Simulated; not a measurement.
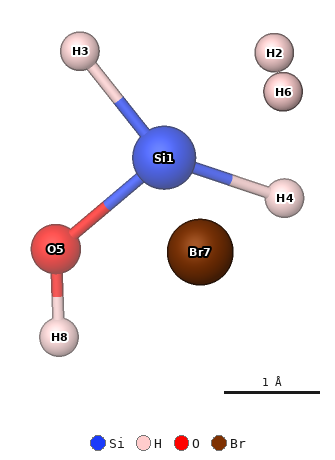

Fig. 1: The input geometry (ball-and-stick view, seen at a tilt; atoms are numbered from 1 in the order of the input). Bond lengths as drawn: H–O 0.95 Å, H–Si 1.44 to 1.45 Å and O–Si 1.62 Å.

# Run report: SiH$_{5}$BrO, geometry relaxation

SiH$_{5}$BrO, computed with RKS PBE-D4/def2-SVP.

The input holds or restrains some coordinates. It belongs to a series of runs on one base structure; here: pulled along the bonds that form and break, towards end B. Figures and captions count atoms from 1; the log counts them from 0 in places.

**Log**
```
The last accepted step is kept in [file] (removed where the run ends without a failure and the disk answers)
Engine: dft, aarch64-unknown-linux-gnu
Functional definition: PBE
  parameter kappa = 0.804
  parameter beta = 0.06672455060314922
  exchange = pbe_x(kappa = kappa, mu = beta*pi^2/3)
  correlation = pbe_c(beta = beta)
974 factors; their error is unknown
mean field evaluation 1: about -80016.8365 eV, gradient 5.4e1 eV
mean field evaluation 2: about -79977.4079 eV, gradient 1.4e2 eV
mean field evaluation 4: about -80021.8743 eV, gradient 8.4e0 eV
mean field evaluation 8: about -80022.0684 eV, gradient 1.2e-1 eV
mean field evaluation 16: about -80021.9801 eV, gradient 5.5e-5 eV
mean field -80021.98008185 eV, -2940.7535271618 hartree, gradient 5.5e-5 eV, S^2 0.000000; 0 other end points of the search recorded, 0 dependent functions left out
the calculation of the forces begins
reference -80021.98011359 eV, -2940.7535283282 hartree; 31, 31 occupied and 58, 58 virtual orbitals, 974 factors
relax step   1: F+E_penalty+E_count = -80022.14694392 eV  Δ(F+E_penalty+E_count) = +0.000e0 eV  max|allowed force component| = 2.657e0 eV/Å  E_restraint = 24.63317485 eV  max|allowed force component, restraints' pulls added| = 2.563e1 eV/Å  Δτ_max = 0.0000 Å  (25 SCF iters, accepted)
  distance Si 0 - Br 6 = 2.6985 Å
  distance H 5 - H 1 = 0.9747 Å
  distance Si 0 - H 1 = 1.8800 Å
  distance H 5 - Br 6 = 1.9977 Å
these checks for a lower state are left out or cut short: starts, cluster_reference, orbital_swaps, neighbouring_geometries, increment
974 factors; their error is unknown
mean field -80022.78444005 eV, -2940.7830867805 hartree, gradient 1.3e-5 eV, S^2 0.000000; 0 other end points of the search recorded, 0 dependent functions left out
the calculation of the forces begins
reference -80022.78447137 eV, -2940.7830879315 hartree; 31, 31 occupied and 58, 58 virtual orbitals, 974 factors
relax step   2: F+E_penalty+E_count = -80022.93604499 eV  Δ(F+E_penalty+E_count) = -7.891e-1 eV  max|allowed force component| = 3.330e0 eV/Å  E_restraint = 10.54529790 eV  max|allowed force component, restraints' pulls added| = 1.576e1 eV/Å  Δτ_max = 0.1948 Å  (32 SCF iters, accepted)
  distance Si 0 - Br 6 = 2.6150 Å
  distance H 5 - H 1 = 0.7513 Å
  distance Si 0 - H 1 = 2.1518 Å
  distance H 5 - Br 6 = 2.2905 Å
these checks for a lower state are left out or cut short: starts, cluster_reference, orbital_swaps, neighbouring_geometries, increment
974 factors; their error is unknown
mean field evaluation 32: about -80023.1180 eV, gradient 7.5e-6 eV
mean field -80023.11804562 eV, -2940.7953465589 hartree, gradient 7.5e-6 eV, S^2 0.000000; 0 other end points of the search recorded, 0 dependent functions left out
the calculation of the forces begins
reference -80023.11807701 eV, -2940.7953477124 hartree; 31, 31 occupied and 58, 58 virtual orbitals, 974 factors
relax step   3: F+E_penalty+E_count = -80023.26903630 eV  Δ(F+E_penalty+E_count) = -3.330e-1 eV  max|allowed force component| = 4.294e0 eV/Å  E_restraint = 2.35647318 eV  max|allowed force component, restraints' pulls added| = 9.312e0 eV/Å  Δτ_max = 0.1950 Å  (33 SCF iters, accepted)
  distance Si 0 - Br 6 = 2.4561 Å
  distance H 5 - H 1 = 0.6663 Å
  distance Si 0 - H 1 = 2.4398 Å
  distance H 5 - Br 6 = 2.5753 Å
these checks for a lower state are left out or cut short: starts, cluster_reference, orbital_swaps, neighbouring_geometries, increment
974 factors; their error is unknown
mean field -80023.62564385 eV, -2940.8140004500 hartree, gradient 1.1e-5 eV, S^2 0.000000; 0 other end points of the search recorded, 0 dependent functions left out
the calculation of the forces begins
reference -80023.62567541 eV, -2940.8140016097 hartree; 31, 31 occupied and 58, 58 virtual orbitals, 974 factors
relax step   4: F+E_penalty+E_count = -80023.77532446 eV  Δ(F+E_penalty+E_count) = -5.063e-1 eV  max|allowed force component| = 3.814e0 eV/Å  E_restraint = 0.06013219 eV  max|allowed force component, restraints' pulls added| = 2.346e0 eV/Å  Δτ_max = 0.1982 Å  (27 SCF iters, accepted)
  distance Si 0 - Br 6 = 2.2996 Å
  distance H 5 - H 1 = 0.6724 Å
  distance Si 0 - H 1 = 2.6909 Å
  distance H 5 - Br 6 = 2.7925 Å
these checks for a lower state are left out or cut short: starts, cluster_reference, orbital_swaps, neighbouring_geometries, increment
974 factors; their error is unknown
mean field -80023.90043228 eV, -2940.8240987383 hartree, gradient 8.1e-6 eV, S^2 0.000000; 0 other end points of the search recorded, 0 dependent functions left out
the calculation of the forces begins
reference -80023.90046376 eV, -2940.8240998952 hartree; 31, 31 occupied and 58, 58 virtual orbitals, 974 factors
relax step   5: F+E_penalty+E_count = -80024.04944967 eV  Δ(F+E_penalty+E_count) = -2.741e-1 eV  max|allowed force component| = 2.020e0 eV/Å  E_restraint = 0.12710289 eV  max|allowed force component, restraints' pulls added| = 7.813e-1 eV/Å  Δτ_max = 0.2000 Å  (32 SCF iters, accepted)
  distance Si 0 - Br 6 = 2.2973 Å
  distance H 5 - H 1 = 0.7111 Å
  distance Si 0 - H 1 = 2.7205 Å
  distance H 5 - Br 6 = 2.8127 Å
these checks for a lower state are left out or cut short: starts, cluster_reference, orbital_swaps, neighbouring_geometries, increment
974 factors; their error is unknown
mean field -80023.95875964 eV, -2940.8262422292 hartree, gradient 9.8e-6 eV, S^2 0.000000; 0 other end points of the search recorded, 0 dependent functions left out
the calculation of the forces begins
reference -80023.95879066 eV, -2940.8262433692 hartree; 31, 31 occupied and 58, 58 virtual orbitals, 974 factors
relax step   6: F+E_penalty+E_count = -80024.10736729 eV  Δ(F+E_penalty+E_count) = -5.792e-2 eV  max|allowed force component| = 2.054e0 eV/Å  E_restraint = 0.12296313 eV  max|allowed force component, restraints' pulls added| = 2.114e-1 eV/Å  Δτ_max = 0.1727 Å  (33 SCF iters, accepted)
  distance Si 0 - Br 6 = 2.2927 Å
  distance H 5 - H 1 = 0.7087 Å
  distance Si 0 - H 1 = 2.7252 Å
  distance H 5 - Br 6 = 2.8134 Å
these checks for a lower state are left out or cut short: starts, cluster_reference, orbital_swaps, neighbouring_geometries, increment
974 factors; their error is unknown
mean field -80023.95699014 eV, -2940.8261772013 hartree, gradient 1.2e-5 eV, S^2 0.000000; 0 other end points of the search recorded, 0 dependent functions left out
the calculation of the forces begins
reference -80023.95702119 eV, -2940.8261783424 hartree; 31, 31 occupied and 58, 58 virtual orbitals, 974 factors
relax step   7: F+E_penalty+E_count = -80024.10546689 eV  Δ(F+E_penalty+E_count) = +1.900e-3 eV  max|allowed force component| = 2.104e0 eV/Å  E_restraint = 0.12042817 eV  max|allowed force component, restraints' pulls added| = 2.495e-1 eV/Å  Δτ_max = 0.0330 Å  (27 SCF iters, accepted)
  distance Si 0 - Br 6 = 2.2935 Å
  distance H 5 - H 1 = 0.7078 Å
  distance Si 0 - H 1 = 2.7256 Å
  distance H 5 - Br 6 = 2.8136 Å
these checks for a lower state are left out or cut short: starts, cluster_reference, orbital_swaps, neighbouring_geometries, increment
974 factors; their error is unknown
mean field evaluation 64: about -80024.0351 eV, gradient 2.0e0 eV
mean field -80023.95655062 eV, -2940.8261610494 hartree, gradient 1.2e-5 eV, S^2 0.000000; 0 other end points of the search recorded, 0 dependent functions left out
the calculation of the forces begins
reference -80023.95658164 eV, -2940.8261621893 hartree; 31, 31 occupied and 58, 58 virtual orbitals, 974 factors
relax step   8: F+E_penalty+E_count = -80024.10490636 eV  Δ(F+E_penalty+E_count) = +5.605e-4 eV  max|allowed force component| = 2.230e0 eV/Å  E_restraint = 0.11675699 eV  max|allowed force component, restraints' pulls added| = 3.650e-2 eV/Å  Δτ_max = 0.0370 Å  (26 SCF iters, accepted)
```

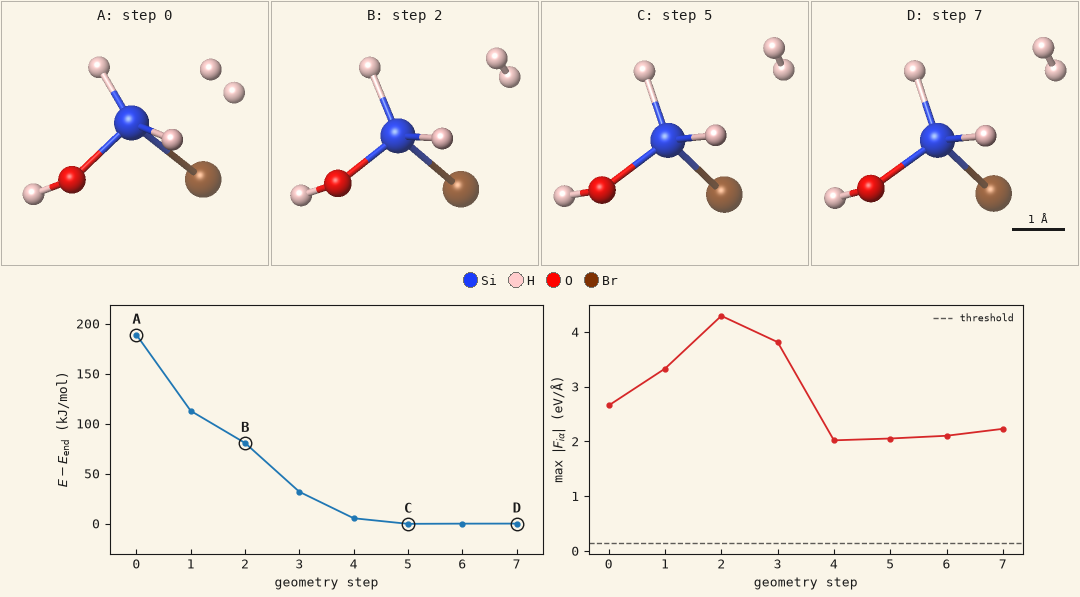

Fig. 2: Frames of the restrained relaxation (ball-and-stick view, seen at a tilt) above the curves, on which the letters mark them (the first geometry is step 0 here and step 1 in the log).

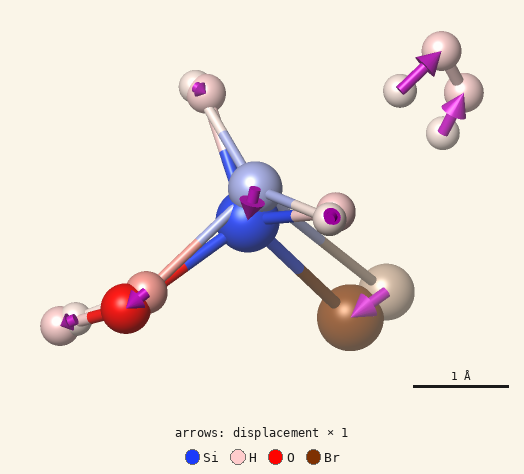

Fig. 3: Start (faint) and end (solid) with the displacements as pink arrows, at true length (ball-and-stick view, seen at a tilt). The two geometries are laid on each other by the best rigid fit. H2 moves most after the best rigid fit: 0.61 Å. Largest moves by element: H 0.61 Å, Br 0.49 Å, Si 0.38 Å, O 0.28 Å. Among the contacts that change: Si1–Br7 2.699 → 2.294 Å, H2–H6 0.975 → 0.706 Å, Si1–O5 1.616 → 1.669 Å, Si1–H4 1.450 → 1.499 Å. New bonds form: H2–H6 (0.97 → 0.71 Å). Among the angles that change: H3–Si1–H4 144.9° → 113.8°, Si1–O5–H8 130.2° → 115.8°, H3–Si1–O5 94.6° → 105.4°. The energy falls by 188.9 kJ/mol in 7 geometry steps. Largest force component: 2.7 eV/Å at the start, 2.2 eV/Å at the end. (Atoms are counted from 1 in the order of the input.)

```
  distance Si 0 - Br 6 = 2.2941 Å
  distance H 5 - H 1 = 0.7064 Å
  distance Si 0 - H 1 = 2.7267 Å
  distance H 5 - Br 6 = 2.8139 Å
974 factors; their error is unknown
mean field -80023.95655062 eV, -2940.8261610494 hartree, gradient 1.2e-5 eV, S^2 0.000000; 1 other end points of the search recorded, 0 dependent functions left out
the calculation of the forces begins
reference -80023.95658164 eV, -2940.8261621893 hartree; 31, 31 occupied and 58, 58 virtual orbitals, 974 factors
Total energy: -80024.10493737 eV, -2940.8316141620 hartree
Atom 0 at     0.167034     0.289340     0.287668 Å, force    -0.100228    -0.378274     0.265305 eV/Å
Atom 1 at    -0.240191    -0.668208    -2.232731 Å, force     0.473277     2.189777    -1.340490 eV/Å
Atom 2 at     1.390277     0.237358    -0.561723 Å, force     0.007179     0.001975     0.004778 eV/Å
Atom 3 at    -1.022659     0.889471    -0.399788 Å, force    -0.004467     0.010923    -0.004450 eV/Å
Atom 4 at     0.611342     1.144462     1.650515 Å, force    -0.026308    -0.006515     0.032281 eV/Å
Atom 5 at    -0.376803    -1.284995    -1.916581 Å, force    -0.503872    -2.230215     1.037084 eV/Å
Atom 6 at    -0.452510    -1.849570     0.839087 Å, force     0.131469     0.404400     0.020312 eV/Å
Atom 7 at    -0.076391     1.242142     2.333554 Å, force     0.022951     0.007929    -0.014820 eV/Å
Dipole moment:    -0.163251     0.273984     0.034777 e Å
```

**Trajectory as extended XYZ (Å, eV, eV/Å), 8 frames, from step=1 to step=8**
```
8
Properties=species:S:1:pos:R:3:forces:R:3 step=1 energy=-80022.14694
Si    0.1669    0.4481   -0.0558   -0.7975  -2.6575   0.7957
H    -0.1367   -0.4786   -1.6631   -0.5561  -1.7260  -0.7176
H     1.5344    0.3409   -0.5039    0.6561   0.0515  -0.9684
H    -1.1499    0.9639   -0.3776   -0.6116   0.4313  -0.6944
O     0.5530    1.0221    1.4047    1.0734   0.6303   1.0234
H    -0.3966   -1.3844   -1.4142    0.6745   2.3511  -0.2587
Br   -0.5733   -2.0985    0.4431    0.2635   0.8227   0.3388
H     0.0023    1.1865    2.1668   -0.7022   0.0967   0.4811
8
Properties=species:S:1:pos:R:3:forces:R:3 step=2 energy=-80022.93604
Si    0.1580    0.4046    0.0629   -0.9868  -3.3304  -0.9692
H    -0.1753   -0.5996   -1.8108    0.2320   0.9257  -1.1984
H     1.5311    0.3413   -0.5061   -0.2922  -0.0149  -0.7689
H    -1.1488    0.9646   -0.3779    0.0797   0.0714  -0.5752
O     0.5666    1.0386    1.4431    1.6138   1.3138   2.1040
H    -0.3701   -1.2843   -1.5705   -0.1834  -0.6068   0.1101
Br   -0.5585   -2.0571    0.5774    0.4384   1.4342   0.2695
H    -0.0027    1.1918    2.1819   -0.9015   0.2072   1.0281
8
Properties=species:S:1:pos:R:3:forces:R:3 step=3 energy=-80023.26904
Si    0.1445    0.3269    0.2099   -1.0160  -3.0627  -3.3992
H    -0.1973   -0.6611   -1.9945    1.2013   4.2940  -2.2313
H     1.5065    0.3382   -0.5159   -0.9691  -0.2003  -0.1423
H    -1.1319    0.9564   -0.3847    0.6228  -0.3465  -0.0045
O     0.5879    1.0707    1.4987    1.8594   1.8348   2.8693
H    -0.3656   -1.2565   -1.7472   -1.2112  -4.2465   1.6142
Br   -0.5323   -1.9785    0.7192    0.4366   1.4080  -0.0017
H    -0.0118    1.2038    2.2145   -0.9239   0.3192   1.2954
8
Properties=species:S:1:pos:R:3:forces:R:3 step=4 energy=-80023.77532
Si    0.1479    0.2714    0.2988   -0.6532  -1.4544  -2.8750
H    -0.2122   -0.6843   -2.1908    1.0360   3.7775  -2.1947
H     1.4404    0.3052   -0.5206   -0.6596  -0.2613   0.0620
H    -1.0810    0.9139   -0.3721    0.4726  -0.3460   0.1549
O     0.6032    1.0986    1.5672    1.0828   1.4450   2.3318
H    -0.3720   -1.2631   -1.8883   -1.0610  -3.8144   1.8696
Br   -0.4923   -1.8713    0.8345    0.1819   0.4517   0.0084
H    -0.0339    1.2296    2.2713   -0.3995   0.2019   0.6430
8
Properties=species:S:1:pos:R:3:forces:R:3 step=5 energy=-80024.04945
Si    0.1982    0.3196    0.3008   -0.3488  -0.8632  -0.0752
H    -0.2027   -0.7355   -2.1745    0.9224   2.0204  -0.8170
H     1.4274    0.3083   -0.5648   -0.1639   0.0158   0.1359
H    -1.0157    0.9305   -0.3623    0.2136   0.0428   0.0865
O     0.6133    1.0166    1.7426   -0.3641   0.7813   0.6400
H    -0.4951   -1.3626   -2.0105   -0.9225  -1.9763   0.4637
Br   -0.4101   -1.8479    0.7587    0.1242   0.3520   0.0185
H    -0.1152    1.3709    2.3100    0.5391  -0.3727  -0.4524
8
Properties=species:S:1:pos:R:3:forces:R:3 step=6 energy=-80024.10737
Si    0.1632    0.2800    0.2855    0.0711  -0.4116   0.3654
H    -0.2143   -0.6705   -2.2406    0.6400   2.0025  -1.3608
H     1.3851    0.2398   -0.5694   -0.0112  -0.0125   0.0321
H    -1.0162    0.8944   -0.3957   -0.0997   0.0288  -0.0205
O     0.6128    1.1070    1.6647    0.1573   0.0332  -0.2114
H    -0.4076   -1.2617   -1.9010   -0.6745  -2.0537   1.0605
Br   -0.4316   -1.8617    0.8476    0.0872   0.3868  -0.0434
H    -0.0913    1.2726    2.3089   -0.1701   0.0264   0.1781
8
Properties=species:S:1:pos:R:3:forces:R:3 step=7 energy=-80024.10547
Si    0.1617    0.2829    0.2818    0.0028  -0.3671   0.4223
H    -0.2239   -0.6735   -2.2413    0.6262   2.0558  -1.3658
H     1.3934    0.2425   -0.5561    0.0015  -0.0133  -0.0040
H    -1.0144    0.8913   -0.4134   -0.0773   0.0123  -0.0159
O     0.5996    1.1226    1.6564    0.2495   0.0112  -0.2472
H    -0.4088   -1.2692   -1.9069   -0.6533  -2.1038   1.0665
Br   -0.4331   -1.8596    0.8440    0.0922   0.3983  -0.0315
H    -0.0743    1.2629    2.3355   -0.2416   0.0066   0.1755
8
Properties=species:S:1:pos:R:3:forces:R:3 step=8 energy=-80024.10491
Si    0.1670    0.2893    0.2877   -0.1002  -0.3783   0.2653
H    -0.2402   -0.6682   -2.2327    0.4733   2.1898  -1.3405
H     1.3903    0.2374   -0.5617    0.0072   0.0020   0.0048
H    -1.0227    0.8895   -0.3998   -0.0045   0.0109  -0.0044
O     0.6113    1.1445    1.6505   -0.0263  -0.0065   0.0323
H    -0.3768   -1.2850   -1.9166   -0.5039  -2.2302   1.0371
Br   -0.4525   -1.8496    0.8391    0.1315   0.4044   0.0203
H    -0.0764    1.2421    2.3336    0.0230   0.0079  -0.0148
```

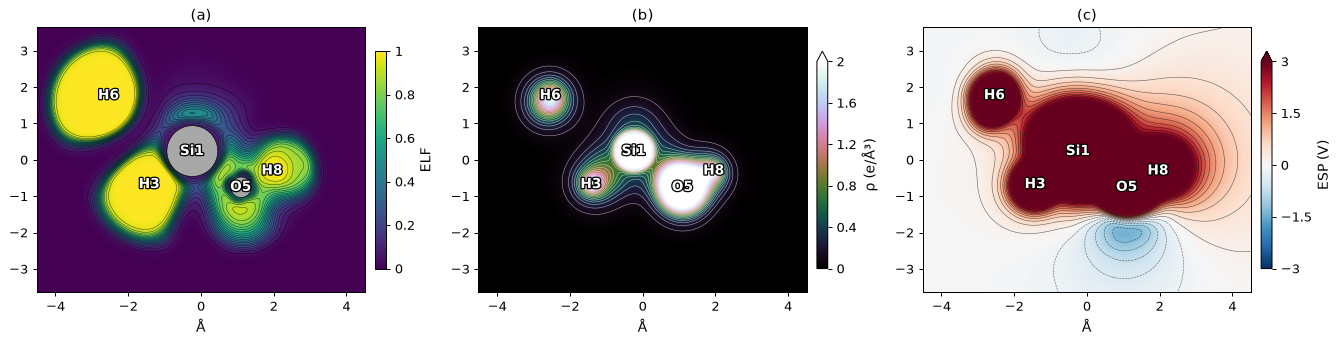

Fig. 4: (a) ELF; (b) total electron density; (c) electrostatic potential on the plane of atoms H3, Si1 and O5. Grey discs, where drawn, cover atomic cores. Atoms in the plane: Si, H and O. Si–H (1.49 Å): ρ is about 0.78 e/Å³ halfway; the ELF climbs to about 1 towards the hydrogen.

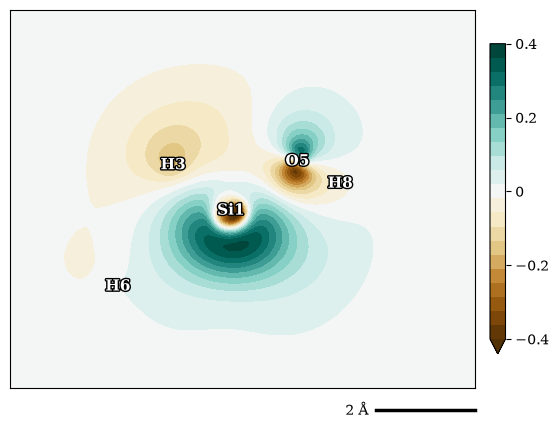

Fig. 5: One frontier orbital on the plane of atoms Si1, O5 and H8 (values in Å⁻³ᐟ²; the overall sign is arbitrary). The LUMO, at −0.63 eV. Its weight (Hirshfeld) is mainly on Si1 (45 %) and Br7 (35 %).

The run was set up as follows.

**Input file**
```yaml
crystal:
  periodic: [false, false, false]
  atoms:
    - { symbol: Si, position_ang: [0.1669, 0.4481, -0.0558] }
    - { symbol: H, position_ang: [-0.1367, -0.4786, -1.6631] }
    - { symbol: H, position_ang: [1.5344, 0.3409, -0.5039] }
    - { symbol: H, position_ang: [-1.1499, 0.9639, -0.3776] }
    - { symbol: O, position_ang: [0.553, 1.0221, 1.4047] }
    - { symbol: H, position_ang: [-0.3966, -1.3844, -1.4142] }
    - { symbol: Br, position_ang: [-0.5733, -2.0985, 0.4431] }
    - { symbol: H, position_ang: [0.0023, 1.1865, 2.1668] }
basis:
  gaussian: { orbitals: def2-SVP }
hamiltonian:
  xc: pbe
  dispersion: d4
relax:
  f_tol: 0.15
  max_steps: 25
  restrain:
    - { distance: [0, 6], at: 2.31, k: 30.0 }
    - { distance: [5, 1], at: 0.62, k: 30.0 }
    - { distance: [0, 1], at: 2.72, k: 30.0 }
    - { distance: [5, 6], at: 2.81, k: 30.0 }
output:
  orbitals: {}
```

Command:
```bash
dft run input.yaml --threads 2 --pin off --max-ram 3072MiB --backend cpu --events-out ev --progress --plain --runs-dir out
```

**Results in brief**

| quantity | value |
| --- | --- |
| outcome | converged under the restraints of the input |
| total energy | −80024.1049 eV |
| mean-field energy | −80023.9566 eV |
| largest force (length of the vector) at the end, held atoms and coordinates included | 2.611 eV/Å |
| hardware | 2 threads of Arm Neoverse V2, 24 GiB of memory available, shared host |
| wall time | 13 s (CPU time 25 s) |
| peak memory | 0.13 GiB |
